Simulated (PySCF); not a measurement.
# Geometry relaxation of Si4H9F

- system: Si4H9F, SMILES F[Si]([SiH3])([SiH3])[SiH3]
- method: PBE0-D3(BJ)/def2-SVP geometry optimisation, gas phase (PySCF 2.14.0)

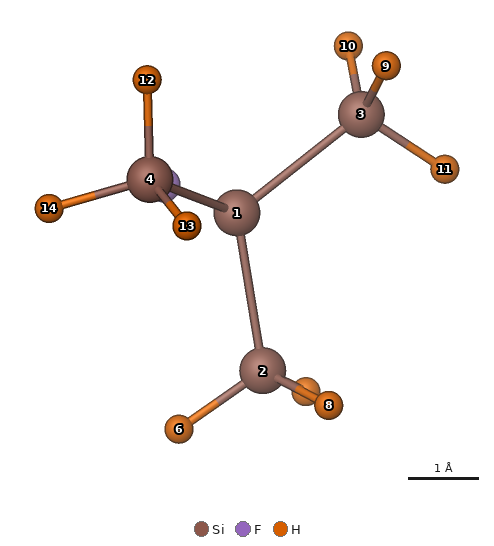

Fig. 1: The starting structure (ball-and-stick view, seen at a tilt; atoms are numbered from 1 in the order of the input). Bond lengths as drawn: F–Si 1.66 Å, H–Si 1.43 to 1.51 Å and Si–Si 2.31 to 2.36 Å.

**Input**
```
{"job": {"xc": "PBE0", "basis": "def2-SVP", "d3": "d3bj", "grid": 2, "kind": "geom", "shake": 0.01}, "charge": 0, "multiplicity": 1}
Si    -0.357867    -0.203048     0.113426
Si     0.531650     0.431026     2.163555
Si     0.706519    -1.924114    -0.991641
Si    -0.979475     1.606499    -1.261683
F     -1.825033    -0.859752     0.525376
H     -0.264171     1.429023     2.894044
H      0.750594    -0.692602     3.081514
H      1.870339     1.045961     1.939696
H      1.223012    -1.474255    -2.270826
H     -0.098357    -3.109963    -1.218553
H      1.885752    -2.378073    -0.210694
H     -1.337911     1.186686    -2.617498
H      0.071578     2.564406    -1.373589
H     -2.183105     2.363597    -0.758718
```

The first line tells a small driver script what to run in PySCF; the rest is the geometry in Å.

Machine: 1 CPU thread, shared host.

Launched with:
```bash
OMP_NUM_THREADS=1 python <driver script> task.json out
```

**What the program printed**
```
step   0  E = -1262.22522236  max force = 0.024896
step   1  E = -1262.23495326  max force = 0.003838
step   2  E = -1262.23529975  max force = 0.000832
step   3  E = -1262.23552246  max force = 0.001725
step   4  E = -1262.23564402  max force = 0.002236
step   5  E = -1262.23577595  max force = 0.001479
step   6  E = -1262.23583970  max force = 0.000293
step   7  E = -1262.23591724  max force = 0.001583
step   8  E = -1262.23603602  max force = 0.003229
step   9  E = -1262.23623739  max force = 0.004335
step  10  E = -1262.23649873  max force = 0.003721
step  11  E = -1262.23671062  max force = 0.001378
step  12  E = -1262.23681551  max force = 0.000972
step  13  E = -1262.23693344  max force = 0.002139
step  14  E = -1262.23704807  max force = 0.002769
step  15  E = -1262.23721307  max force = 0.002335
step  16  E = -1262.23730455  max force = 0.001296
step  17  E = -1262.23735095  max force = 0.000782
step  18  E = -1262.23737110  max force = 0.000655
step  19  E = -1262.23738706  max force = 0.000529
step  20  E = -1262.23739306  max force = 0.000185
optimisation converged
```

**Trajectory as extended XYZ (Å, eV, eV/Å), 16 of the 21 frames kept, from step=0 to step=20**
```
14
Properties=species:S:1:pos:R:3:forces:R:3 step=0 energy=-34346.89777
Si   -0.3579   -0.2031    0.1134   -1.2802   0.1106   0.2200
Si    0.5316    0.4310    2.1636    0.6590   0.2913  -0.0840
Si    0.7065   -1.9241   -0.9916    0.8551  -0.0325   0.4119
Si   -0.9795    1.6065   -1.2617   -0.9854  -0.2763   0.4597
F    -1.8250   -0.8598    0.5254    0.0370   0.0098   0.0007
H    -0.2642    1.4290    2.8940   -0.4317   0.3031   0.0414
H     0.7506   -0.6926    3.0815   -0.0271  -0.5530   0.1916
H     1.8703    1.0460    1.9397    0.1544   0.0741  -0.1099
H     1.2230   -1.4743   -2.2708    0.2698   0.3455  -0.8170
H    -0.0984   -3.1100   -1.2186   -0.7285  -0.5175  -0.0521
H     1.8858   -2.3781   -0.2107    0.2019  -0.0188   0.1939
H    -1.3379    1.1867   -2.6175   -0.0729  -0.3744  -0.5527
H     0.0716    2.5644   -1.3736    1.1798   0.9033  -0.0921
H    -2.1831    2.3636   -0.7587    0.1688  -0.2652   0.1884
14
Properties=species:S:1:pos:R:3:forces:R:3 step=1 energy=-34347.16256
Si   -0.4928   -0.2301    0.1419    0.1091   0.0605  -0.0125
Si    0.5529    0.4442    2.1305   -0.0825   0.0171   0.0134
Si    0.7688   -1.8792   -0.9650    0.0199   0.0005   0.0375
Si   -0.9873    1.5904   -1.2566   -0.1335  -0.1973  -0.0085
F    -1.9335   -0.9074    0.5570   -0.0431  -0.0321   0.0223
H    -0.3111    1.4549    2.8156    0.0415  -0.0158   0.0547
H     0.7475   -0.7463    3.0141   -0.0054   0.0266   0.0287
H     1.8864    1.0565    1.8422   -0.0008  -0.0037  -0.0555
H     1.2733   -1.3786   -2.2771   -0.0035   0.0261  -0.0697
H    -0.1435   -3.0400   -1.1810    0.0121  -0.0667  -0.0478
H     1.9488   -2.3103   -0.1546   -0.0092  -0.0178   0.0360
H    -1.3235    1.1048   -2.6303   -0.0361   0.0241  -0.0024
H     0.1641    2.5221   -1.3518    0.1907   0.0992   0.0155
H    -2.1569    2.3049   -0.6707   -0.0593   0.0793  -0.0115
14
Properties=species:S:1:pos:R:3:forces:R:3 step=3 energy=-34347.17805
Si   -0.5235   -0.2493    0.1531   -0.0887  -0.0283   0.0239
Si    0.5327    0.4493    2.1296    0.0189   0.0102  -0.0106
Si    0.7669   -1.8807   -0.9651    0.0102   0.0109  -0.0094
Si   -0.9982    1.5759   -1.2482    0.0468   0.0469   0.0016
F    -1.9612   -0.9368    0.5718    0.0331  -0.0101  -0.0138
H    -0.2859    1.4706    2.8513   -0.0041   0.0052  -0.0086
H     0.7661   -0.7183    3.0333    0.0044  -0.0042  -0.0040
H     1.8522    1.0524    1.7609    0.0009  -0.0028  -0.0029
H     1.2775   -1.3391   -2.2644    0.0016   0.0021   0.0275
H    -0.0977   -3.0703   -1.2375    0.0032   0.0208  -0.0008
H     1.9359   -2.3042   -0.1328   -0.0043   0.0008  -0.0028
H    -1.3566    1.1190   -2.6260   -0.0036  -0.0022   0.0024
H     0.2191    2.4494   -1.3286   -0.0447  -0.0503  -0.0047
H    -2.1341    2.3679   -0.6830    0.0261   0.0009   0.0023
14
Properties=species:S:1:pos:R:3:forces:R:3 step=4 energy=-34347.18136
Si   -0.5474   -0.2626    0.1614   -0.1150  -0.0343   0.0266
Si    0.5249    0.4503    2.1233    0.0341   0.0031  -0.0073
Si    0.7644   -1.8741   -0.9614    0.0091   0.0130  -0.0066
Si   -1.0008    1.5658   -1.2416    0.0540   0.0565  -0.0045
F    -1.9811   -0.9579    0.5803    0.0455  -0.0029  -0.0181
H    -0.2756    1.4785    2.8550   -0.0113   0.0099  -0.0188
H     0.7786   -0.7070    3.0346    0.0065  -0.0077  -0.0095
H     1.8358    1.0486    1.7160    0.0009  -0.0011   0.0114
H     1.2838   -1.3044   -2.2451    0.0115   0.0007   0.0280
H    -0.0785   -3.0706   -1.2676   -0.0088   0.0222   0.0055
H     1.9258   -2.2967   -0.1181    0.0005   0.0004  -0.0089
H    -1.3764    1.1196   -2.6182    0.0001  -0.0089   0.0029
H     0.2469    2.3960   -1.3242   -0.0527  -0.0426  -0.0129
H    -2.1073    2.4005   -0.6800    0.0256  -0.0083   0.0122
14
Properties=species:S:1:pos:R:3:forces:R:3 step=5 energy=-34347.18495
Si   -0.5861   -0.2832    0.1750   -0.0761  -0.0113   0.0158
Si    0.5159    0.4507    2.1115    0.0268  -0.0063   0.0029
Si    0.7604   -1.8598   -0.9540    0.0043   0.0075   0.0007
Si   -1.0031    1.5498   -1.2314    0.0269   0.0298  -0.0137
F    -2.0118   -0.9913    0.5930    0.0363   0.0003  -0.0123
H    -0.2630    1.4900    2.8506   -0.0114   0.0095  -0.0187
H     0.7991   -0.6927    3.0318    0.0048  -0.0062  -0.0094
H     1.8135    1.0425    1.6542    0.0015   0.0014   0.0181
H     1.3014   -1.2451   -2.2070    0.0181   0.0007   0.0166
H    -0.0565   -3.0581   -1.3152   -0.0162   0.0132   0.0035
H     1.9076   -2.2888   -0.0949    0.0024  -0.0046  -0.0087
H    -1.4137    1.1150   -2.6016   -0.0027  -0.0108   0.0038
H     0.2858    2.3092   -1.3313   -0.0284  -0.0151  -0.0167
H    -2.0562    2.4477   -0.6664    0.0137  -0.0081   0.0183
14
Properties=species:S:1:pos:R:3:forces:R:3 step=7 energy=-34347.18879
Si   -0.6128   -0.2957    0.1871    0.0814   0.0374  -0.0198
Si    0.5159    0.4513    2.1038   -0.0193   0.0021   0.0048
Si    0.7603   -1.8425   -0.9464   -0.0032  -0.0058   0.0083
Si   -1.0086    1.5350   -1.2272   -0.0378  -0.0327  -0.0049
F    -2.0270   -1.0189    0.6049   -0.0263  -0.0137   0.0159
H    -0.2591    1.4995    2.8353    0.0045  -0.0039   0.0063
H     0.8170   -0.6846    3.0276   -0.0058   0.0023   0.0027
H     1.8061    1.0424    1.6262    0.0015   0.0016   0.0010
H     1.3572   -1.1808   -2.1481    0.0074   0.0039  -0.0068
H    -0.0586   -3.0130   -1.3839   -0.0027  -0.0030  -0.0146
H     1.8753   -2.3172   -0.0695   -0.0090  -0.0147   0.0069
H    -1.4976    1.0969   -2.5702   -0.0142   0.0014   0.0052
H     0.3102    2.2195   -1.3969    0.0286   0.0169  -0.0086
H    -1.9850    2.4940   -0.6283   -0.0053   0.0083   0.0034
14
Properties=species:S:1:pos:R:3:forces:R:3 step=8 energy=-34347.19202
Si   -0.6132   -0.2955    0.1924    0.1661   0.0449  -0.0406
Si    0.5216    0.4548    2.1050   -0.0427   0.0155  -0.0027
Si    0.7647   -1.8343   -0.9441   -0.0058  -0.0103   0.0094
Si   -1.0178    1.5270   -1.2296   -0.0639  -0.0572   0.0098
F    -2.0195   -1.0291    0.6132   -0.0613  -0.0196   0.0345
H    -0.2595    1.5047    2.8281    0.0137  -0.0126   0.0226
H     0.8239   -0.6807    3.0285   -0.0122   0.0061   0.0107
H     1.8121    1.0489    1.6327    0.0008   0.0005  -0.0118
H     1.4238   -1.1436   -2.0957   -0.0023   0.0068  -0.0160
H    -0.0719   -2.9628   -1.4530    0.0092  -0.0087  -0.0253
H     1.8382   -2.3723   -0.0522   -0.0200  -0.0192   0.0171
H    -1.5915    1.0801   -2.5357   -0.0178   0.0100   0.0046
H     0.3103    2.1629   -1.4820    0.0506   0.0265  -0.0038
H    -1.9280    2.5257   -0.5933   -0.0144   0.0173  -0.0087
14
Properties=species:S:1:pos:R:3:forces:R:3 step=9 energy=-34347.19750
Si   -0.6001   -0.2906    0.1985    0.2229   0.0215  -0.0586
Si    0.5343    0.4647    2.1101   -0.0551   0.0322  -0.0148
Si    0.7746   -1.8263   -0.9435   -0.0079  -0.0109   0.0071
Si   -1.0377    1.5146   -1.2356   -0.0757  -0.0627   0.0293
F    -1.9946   -1.0398    0.6292   -0.0841  -0.0166   0.0522
H    -0.2580    1.5134    2.8231    0.0195  -0.0199   0.0359
H     0.8321   -0.6722    3.0331   -0.0166   0.0084   0.0178
H     1.8274    1.0643    1.6529   -0.0006  -0.0011  -0.0234
H     1.5490   -1.0968   -1.9951   -0.0109   0.0108  -0.0196
H    -0.0882   -2.8640   -1.5851    0.0226  -0.0112  -0.0330
H     1.7568   -2.4877   -0.0298   -0.0348  -0.0210   0.0254
H    -1.7619    1.0582   -2.4610   -0.0147   0.0171   0.0024
H     0.2877    2.0715   -1.6387    0.0586   0.0310  -0.0018
H    -1.8282    2.5763   -0.5437   -0.0232   0.0225  -0.0190
14
Properties=species:S:1:pos:R:3:forces:R:3 step=11 energy=-34347.21038
Si   -0.5380   -0.2758    0.2028    0.0689  -0.0709  -0.0321
Si    0.5754    0.4979    2.1189   -0.0077   0.0278  -0.0200
Si    0.7998   -1.8268   -0.9525   -0.0050   0.0052  -0.0115
Si   -1.0968    1.4887   -1.2458   -0.0156   0.0014   0.0356
F    -1.9121   -1.0472    0.6744   -0.0301   0.0247   0.0339
H    -0.2388    1.5343    2.8244    0.0040  -0.0114   0.0159
H     0.8545   -0.6411    3.0452   -0.0016   0.0053   0.0117
H     1.8737    1.1095    1.6943   -0.0027  -0.0022  -0.0163
H     1.8709   -1.0774   -1.6808   -0.0054   0.0077  -0.0021
H    -0.0454   -2.5669   -1.9392    0.0244  -0.0009  -0.0165
H     1.4522   -2.8058   -0.0298   -0.0309  -0.0026   0.0170
H    -2.1508    1.0471   -2.2088    0.0083  -0.0011  -0.0106
H     0.1351    1.8704   -2.0035    0.0097   0.0131   0.0053
H    -1.5864    2.6789   -0.4852   -0.0163   0.0038  -0.0103
14
Properties=species:S:1:pos:R:3:forces:R:3 step=12 energy=-34347.21324
Si   -0.5317   -0.2791    0.2011   -0.0237  -0.0500  -0.0154
Si    0.5800    0.5018    2.1145    0.0189   0.0093  -0.0122
Si    0.8004   -1.8324   -0.9557   -0.0037  -0.0001  -0.0110
Si   -1.1030    1.4883   -1.2409    0.0088   0.0150   0.0137
F    -1.9087   -1.0435    0.6809    0.0070   0.0291   0.0142
H    -0.2314    1.5360    2.8258   -0.0051  -0.0021  -0.0025
H     0.8635   -0.6325    3.0456    0.0065   0.0023   0.0018
H     1.8751    1.1138    1.6799   -0.0008   0.0009  -0.0028
H     1.8986   -1.0866   -1.6470    0.0007   0.0004   0.0132
H    -0.0244   -2.5473   -1.9776    0.0098   0.0084  -0.0060
H     1.4062   -2.8346   -0.0265   -0.0102  -0.0010   0.0055
H    -2.1638    1.0472   -2.1966    0.0114  -0.0070  -0.0127
H     0.1233    1.8746   -2.0083   -0.0101   0.0039   0.0149
H    -1.5908    2.6802   -0.4809   -0.0094  -0.0091  -0.0006
14
Properties=species:S:1:pos:R:3:forces:R:3 step=13 energy=-34347.21644
Si   -0.5304   -0.2861    0.1963   -0.1100  -0.0062   0.0037
Si    0.5851    0.5038    2.1033    0.0447  -0.0109  -0.0030
Si    0.7965   -1.8439   -0.9582   -0.0073  -0.0101   0.0003
Si   -1.1051    1.4920   -1.2307    0.0254   0.0207  -0.0182
F    -1.9156   -1.0329    0.6841    0.0423   0.0189  -0.0044
H    -0.2234    1.5356    2.8207   -0.0123   0.0091  -0.0193
H     0.8803   -0.6219    3.0417    0.0132  -0.0022  -0.0099
H     1.8735    1.1175    1.6508    0.0003   0.0047   0.0123
H     1.9029   -1.1000   -1.6382    0.0114  -0.0049   0.0283
H    -0.0104   -2.5616   -1.9919   -0.0092   0.0164   0.0021
H     1.3793   -2.8442   -0.0121    0.0132  -0.0025  -0.0116
H    -2.1207    1.0416   -2.2306    0.0138  -0.0074  -0.0109
H     0.1343    1.9287   -1.9507   -0.0222  -0.0053   0.0204
H    -1.6529    2.6573   -0.4700   -0.0033  -0.0204   0.0099
14
Properties=species:S:1:pos:R:3:forces:R:3 step=15 energy=-34347.22405
Si   -0.5414   -0.3059    0.1897   -0.1201   0.0681   0.0416
Si    0.6173    0.5135    2.0595    0.0372  -0.0235   0.0077
Si    0.7761   -1.8744   -0.9549   -0.0135  -0.0152   0.0188
Si   -1.1192    1.4936   -1.2036    0.0204   0.0061  -0.0582
F    -1.9371   -1.0122    0.7054    0.0540  -0.0221  -0.0152
H    -0.1936    1.5409    2.7807   -0.0062   0.0126  -0.0163
H     0.9647   -0.5850    3.0122    0.0087  -0.0074  -0.0160
H     1.8789    1.1449    1.5580   -0.0011   0.0062   0.0157
H     1.9660   -1.1440   -1.4931    0.0170  -0.0093   0.0208
H     0.0386   -2.5025   -2.0923   -0.0229   0.0141   0.0027
H     1.2279   -2.9421   -0.0110    0.0273  -0.0074  -0.0230
H    -2.0110    1.0334   -2.3120    0.0095   0.0014  -0.0035
H     0.1395    2.0543   -1.7902   -0.0101  -0.0072   0.0106
H    -1.8134    2.5711   -0.4340    0.0000  -0.0165   0.0144
14
Properties=species:S:1:pos:R:3:forces:R:3 step=16 energy=-34347.22654
Si   -0.5505   -0.3094    0.1919   -0.0473   0.0667   0.0337
Si    0.6319    0.5167    2.0454    0.0085  -0.0111   0.0057
Si    0.7645   -1.8817   -0.9496   -0.0094  -0.0085   0.0146
Si   -1.1236    1.4928   -1.1992    0.0045  -0.0112  -0.0419
F    -1.9441   -1.0099    0.7165    0.0254  -0.0289  -0.0050
H    -0.1802    1.5419    2.7691    0.0030   0.0048  -0.0014
H     1.0016   -0.5764    2.9956    0.0007  -0.0061  -0.0094
H     1.8820    1.1579    1.5288   -0.0009   0.0031   0.0049
H     1.9855   -1.1612   -1.4284    0.0101  -0.0066   0.0043
H     0.0480   -2.4625   -2.1249   -0.0133   0.0068  -0.0010
H     1.1727   -2.9826   -0.0244    0.0124  -0.0067  -0.0144
H    -1.9614    1.0318   -2.3484    0.0041   0.0035  -0.0004
H     0.1399    2.0960   -1.7278    0.0042  -0.0016   0.0052
H    -1.8731    2.5326   -0.4302   -0.0020  -0.0040   0.0053
14
Properties=species:S:1:pos:R:3:forces:R:3 step=17 energy=-34347.22781
Si   -0.5572   -0.3065    0.1973    0.0181   0.0402   0.0161
Si    0.6384    0.5177    2.0439   -0.0121   0.0031   0.0006
Si    0.7560   -1.8808   -0.9450   -0.0025   0.0014   0.0035
Si   -1.1236    1.4913   -1.2027   -0.0077  -0.0200  -0.0137
F    -1.9457   -1.0128    0.7242   -0.0032  -0.0222   0.0053
H    -0.1712    1.5406    2.7742    0.0080  -0.0028   0.0088
H     1.0183   -0.5792    2.9855   -0.0042  -0.0037  -0.0020
H     1.8835    1.1646    1.5225   -0.0003  -0.0004  -0.0037
H     1.9853   -1.1654   -1.4111    0.0016  -0.0022  -0.0066
H     0.0362   -2.4419   -2.1282   -0.0020   0.0008  -0.0032
H     1.1604   -2.9955   -0.0350   -0.0048  -0.0045  -0.0031
H    -1.9266    1.0273   -2.3749    0.0007   0.0022   0.0003
H     0.1444    2.1137   -1.6953    0.0115   0.0024   0.0025
H    -1.9050    2.5127   -0.4410   -0.0031   0.0056  -0.0048
14
Properties=species:S:1:pos:R:3:forces:R:3 step=19 energy=-34347.22879
Si   -0.5604   -0.2965    0.2092    0.0272  -0.0036   0.0017
Si    0.6431    0.5193    2.0538   -0.0077   0.0050  -0.0025
Si    0.7451   -1.8712   -0.9437    0.0058   0.0061  -0.0096
Si   -1.1218    1.4866   -1.2113   -0.0074  -0.0043   0.0116
F    -1.9408   -1.0179    0.7378   -0.0091   0.0000   0.0037
H    -0.1555    1.5352    2.8052    0.0015  -0.0043   0.0045
H     1.0290   -0.5911    2.9769   -0.0022   0.0001   0.0026
H     1.8846    1.1695    1.5280    0.0001  -0.0024  -0.0031
H     1.9772   -1.1646   -1.4169   -0.0044   0.0001  -0.0045
H     0.0098   -2.4161   -2.1255    0.0027  -0.0008  -0.0008
H     1.1496   -2.9986   -0.0495   -0.0103  -0.0002   0.0056
H    -1.8893    1.0093   -2.4015    0.0005  -0.0025  -0.0010
H     0.1546    2.1170   -1.6724    0.0036   0.0013  -0.0002
H    -1.9319    2.5050   -0.4758   -0.0004   0.0056  -0.0080
14
Properties=species:S:1:pos:R:3:forces:R:3 step=20 energy=-34347.22895
Si   -0.5574   -0.2927    0.2128    0.0038  -0.0078   0.0027
Si    0.6463    0.5201    2.0581    0.0007  -0.0004  -0.0011
Si    0.7424   -1.8678   -0.9458    0.0052   0.0028  -0.0093
Si   -1.1228    1.4849   -1.2129   -0.0021   0.0033   0.0095
F    -1.9359   -1.0172    0.7432   -0.0026   0.0055  -0.0006
H    -0.1500    1.5322    2.8166   -0.0020  -0.0014  -0.0003
H     1.0326   -0.5946    2.9760    0.0004   0.0008   0.0015
H     1.8873    1.1712    1.5322    0.0001  -0.0013  -0.0002
H     1.9839   -1.1701   -1.4070   -0.0019  -0.0011  -0.0012
H     0.0090   -2.3952   -2.1367    0.0007  -0.0005   0.0005
H     1.1271   -3.0071   -0.0580   -0.0043   0.0014   0.0040
H    -1.8897    1.0000   -2.4005    0.0017  -0.0030  -0.0009
H     0.1539    2.1128   -1.6777   -0.0004  -0.0003  -0.0006
H    -1.9335    2.5090   -0.4859    0.0006   0.0020  -0.0041
```

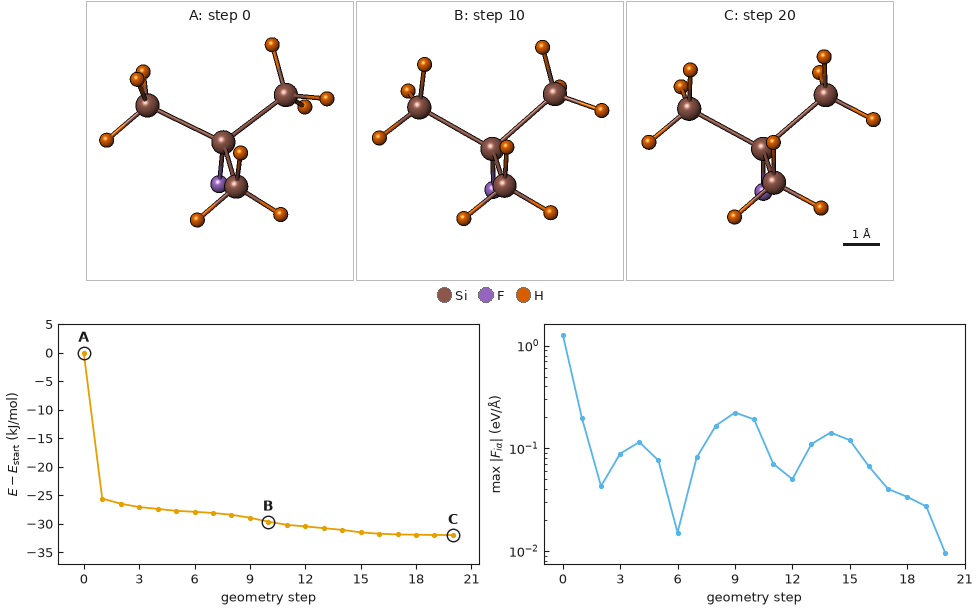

Fig. 2: Frames of the relaxation (ball-and-stick view, seen at a tilt) above the curves, on which the letters mark them (steps are counted from 0).

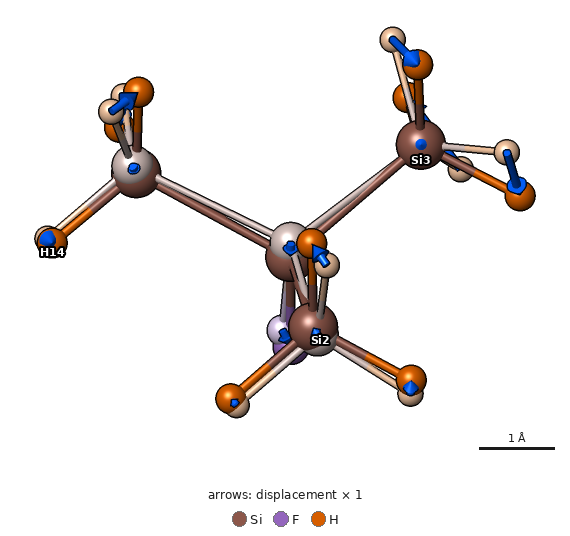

Fig. 3: Start (faint) and end (solid) with the displacements as blue arrows, at true length (ball-and-stick view, seen at a tilt). The two geometries are laid on each other by the best rigid fit. The energy falls by 32.0 kJ/mol in 20 geometry steps. The largest force component goes from 1.3 to 0.0095 eV/Å. H9 moves most after the best rigid fit: 1.26 Å. By element the largest moves are H 1.26 Å, F 0.27 Å, Si 0.24 Å. Distances before and after: Si4–H13 1.426 → 1.497 Å, Si3–H9 1.451 → 1.497 Å, Si3–H10 1.451 → 1.495 Å, Si1–Si3 2.306 → 2.348 Å. Among the angles that change: Si2–Si1–Si3 116.7° → 109.6°, Si4–Si1–F5 102.4° → 109.1°, Si2–Si1–F5 103.1° → 109.2°. (Atoms are counted from 1 in the order of the input.)

**Results in brief**

```tsv
quantity	value
outcome	converged
total energy	−1262.237393 hartree
dipole moment	1.17 D
point group	C3v
wall time	2.1 min
peak memory	0.69 GiB
```

Hardware: one thread of AMD EPYC 9R45. The machine was shared with other jobs.
